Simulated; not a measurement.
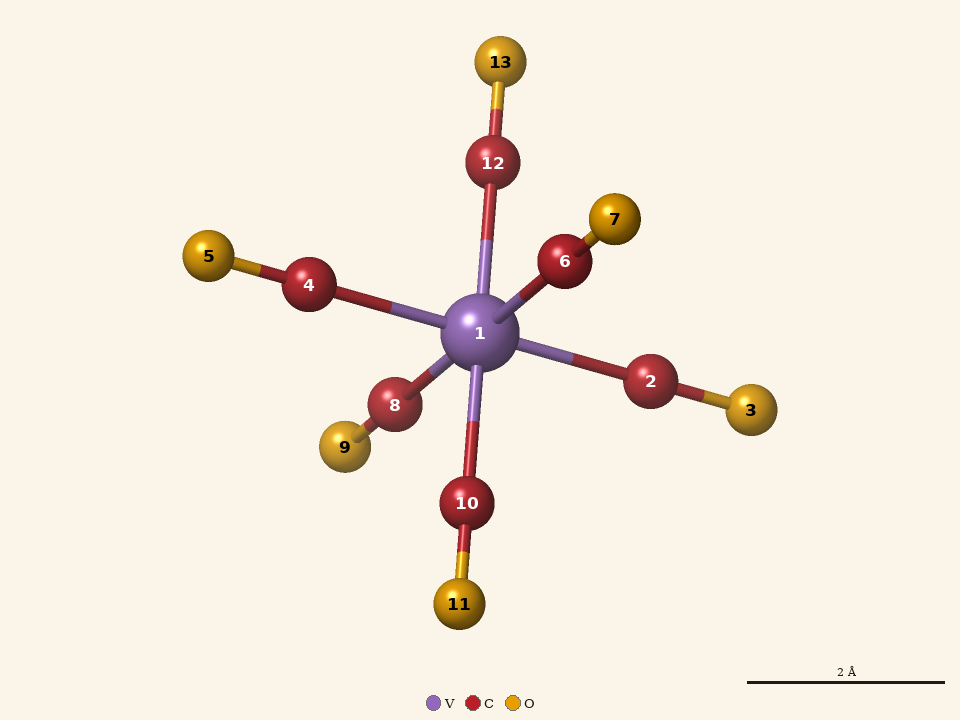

Figure made from data computed with an electronic-structure code.

Numbered structure. The species has charge −1 and is a spin singlet. Geometry: a fixed input geometry, not necessarily a minimum.

List the bonds and their lengths.

```
   bond  length (Å)
  V1–C2       1.950
  V1–C4       1.950
  V1–C6       1.950
  V1–C8       1.950
 V1–C10       1.950
 V1–C12       1.950
  C2–O3       1.150
  C4–O5       1.150
  C6–O7       1.150
  C8–O9       1.150
C10–O11       1.150
C12–O13       1.150
```
